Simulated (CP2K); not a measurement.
# IPEA1-xTB run of MoNH2SClO (SMILES [NH2][Mo](=[O])(=[S])[Cl])

Aim: the vertical ionisation energy of MoNH2SClO at IPEA1-xTB, from 2 runs. 

The results are computed with CP2K 2026.2.

4 further runs of the same task are left out: 2 that didn't finish, 2 set aside as unsound or not needed.

## (1) The molecule

MoNH2SClO has 7 atoms, charge 0, and is taken as a singlet. As SMILES, `[NH2][Mo](=[O])(=[S])[Cl]`. The shape is that of a PBE0-D4/def2-TZVP optimisation. This is one conformer, not always the lowest.

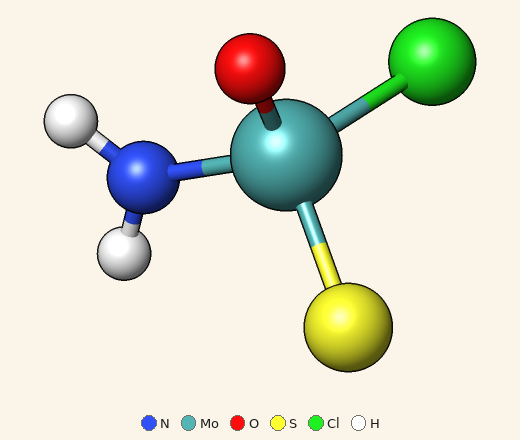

The structure, seen from a chosen angle (nitrogen blue, molybdenum teal, oxygen red, sulfur yellow, chlorine green, hydrogen white).

## (2) The energy at IPEA1-xTB

Contents of gas.inp:

```
&global
 project_name gas
 run_type ENERGY
 print_level MEDIUM
&end global

&force_eval
 method Quickstep
 &dft
  &qs
   method XTB
   eps_default 1.0E-10
   &xtb
    gfn_type TBLITE
    &tblite
     method IPEA1
    &end tblite
    check_atomic_charges F
   &end xtb
  &end qs
  &poisson
   periodic NONE
   poisson_solver ANALYTIC
  &end poisson
  # self-consistent field
  &scf
   scf_guess ATOMIC
   eps_scf 1.0E-07
   max_scf 150
   added_mos 4
   &diagonalization
    algorithm STANDARD
   &end diagonalization
   &mixing
    method DIRECT_P_MIXING
    alpha 0.4
   &end mixing
   &smear ON
    method FERMI_DIRAC
    electronic_temperature [K] 300
   &end smear
  &end scf
  &print
   &moments
    periodic F
    reference COM
    max_moment 1
   &end moments
   &mo ON
    energies T
    occupation_numbers T
    ndigits 6
    &each
     qs_scf 0
    &end each
    add_last NUMERIC
   &end mo
   &hirshfeld OFF
   &end hirshfeld
  &end print
 &end dft
 # structure
 &subsys
  # box in angstrom
  &cell
   abc 15.4 15.2 15.5
   periodic NONE
  &end cell
  &coord
   N      6.994400     8.753000     8.652900
   Mo     8.203300     7.645100     7.681900
   O      9.398500     7.139900     8.727400
   S      7.127000     6.000800     6.921900
   Cl     9.128700     8.804800     5.977800
   H      6.001500     8.809200     8.478000
   H      7.251900     9.199200     9.522200
  &end coord
 &end subsys
&end force_eval
```

The run is started by

```console
$ OMP_NUM_THREADS=1 cp2k.psmp gas.inp > gas.out
```

Log, cut to the lines that bear on the results:

```text
CP2K| version string:                                       CP2K version 2026.2
[...]
 GLOBAL| Method name                                                        CP2K
[...]
 GLOBAL| Run type                                                         ENERGY
[...]
                             - Atoms:                                          7
[...]
                             - Spherical basis functions:                     41
[...]
 Number of electrons:                                                         32
[...]
  *** SCF run converged in    17 steps ***
[...]
  Fermi energy:                                                -0.25851548213621
[...]
 TB_DIPOLE| Moment [Debye]         -1.95446583       3.03261217       2.46292032
 TB_DIPOLE| Derivative [a.u.]       0.00000000       0.00000000       0.00000000
[...]
 ENERGY| Total FORCE_EVAL ( QS ) energy [hartree]            -20.172328608902141
[...]
```

It took 1.6 s on 1 thread of Intel Xeon Platinum 8259CL at 2.50GHz (Skylake/Cascade Lake), shared host; peak memory 0.19 GiB.

## (3) The doublet cation, same level

Contents of mol.inp:

```
&GLOBAL
  PROJECT mol
  RUN_TYPE ENERGY
  PRINT_LEVEL MEDIUM
&END

&FORCE_EVAL
  METHOD QUICKSTEP
  &DFT
    CHARGE 1
    MULTIPLICITY 2
    SPIN_POLARIZED T
    &QS
      METHOD XTB
      EPS_DEFAULT 1.0E-10
      &XTB
        GFN_TYPE TBLITE
        &TBLITE
          METHOD IPEA1
        &END
        CHECK_ATOMIC_CHARGES F
      &END
    &END
    &POISSON
      PERIODIC NONE
      POISSON_SOLVER ANALYTIC
    &END
    &SCF
      SCF_GUESS ATOMIC
      EPS_SCF 1.0E-07
      MAX_SCF 150
      ADDED_MOS 4
      &DIAGONALIZATION
        ALGORITHM STANDARD
      &END
      &MIXING
        METHOD DIRECT_P_MIXING
        ALPHA 0.4
      &END
      &SMEAR ON
        METHOD FERMI_DIRAC
        ELECTRONIC_TEMPERATURE [K] 300
      &END
    &END
    &PRINT
      &MOMENTS
        PERIODIC F
        REFERENCE COM
        MAX_MOMENT 1
      &END
      &MO ON
        ENERGIES T
        OCCUPATION_NUMBERS T
        NDIGITS 6
        &EACH
          QS_SCF 0
        &END
        ADD_LAST NUMERIC
      &END
      &HIRSHFELD OFF
      &END
    &END
  &END
  &SUBSYS
    &CELL
      ABC 15.4 15.2 15.5
      PERIODIC NONE
    &END
    &COORD
      N      6.994400     8.753000     8.652900
      Mo     8.203300     7.645100     7.681900
      O      9.398500     7.139900     8.727400
      S      7.127000     6.000800     6.921900
      Cl     9.128700     8.804800     5.977800
      H      6.001500     8.809200     8.478000
      H      7.251900     9.199200     9.522200
    &END
  &END
&END
```

The run is started by

```console
$ OMP_NUM_THREADS=1 cp2k.psmp -i mol.inp > mol.out 2>&1
```

Log, cut to the lines that bear on the results:

```text
CP2K| version string:                                       CP2K version 2026.2
[...]
 GLOBAL| Method name                                                        CP2K
[...]
 GLOBAL| Run type                                                         ENERGY
[...]
                             - Atoms:                                          7
[...]
                             - Spherical basis functions:                     41
[...]
 Number of electrons:                                                         16
[...]
  *** SCF run converged in    25 steps ***
[...]
  Fermi energy:                                                -0.57072038482219
[...]
 TB_DIPOLE| Moment [Debye]         -3.58328534       1.44996992       2.02814658
 TB_DIPOLE| Derivative [a.u.]       0.00000000       0.00000000       0.00000000
[...]
 ENERGY| Total FORCE_EVAL ( QS ) energy [hartree]            -19.687522093068509
[...]
```

It took 1.9 s on 1 thread of Intel Xeon Platinum 8259CL at 2.50GHz (Skylake/Cascade Lake), shared host; peak memory 0.19 GiB.

## (4) Outcome

At IPEA1-xTB:

| quantity | value |
| --- | --- |
| singlet MoNH2SClO: total energy | -20.17233 Eh |
| singlet MoNH2SClO: dipole moment (from atomic charges alone) | 4.37 D |
| singlet MoNH2SClO: HOMO energy | -10.70 eV |
| singlet MoNH2SClO: LUMO energy | -6.16 eV |
| singlet MoNH2SClO: HOMO–LUMO gap | 4.54 eV |
| doublet cation: total energy | -19.68752 Eh |
| doublet cation: HOMO energy (highest over α and β) | -15.58 eV |
| doublet cation: LUMO energy (lowest over α and β) | -15.48 eV |
| vertical ionisation energy (to the doublet cation) | 13.192 eV |

The vertical ionisation energy comes to 13.19 eV (304 kcal/mol). xTB total energies overstate such differences by several eV unless an empirical shift is taken off; none is applied here. The dipole (singlet MoNH2SClO) comes from point charges on the atoms alone, without atomic dipoles, so it is partial.
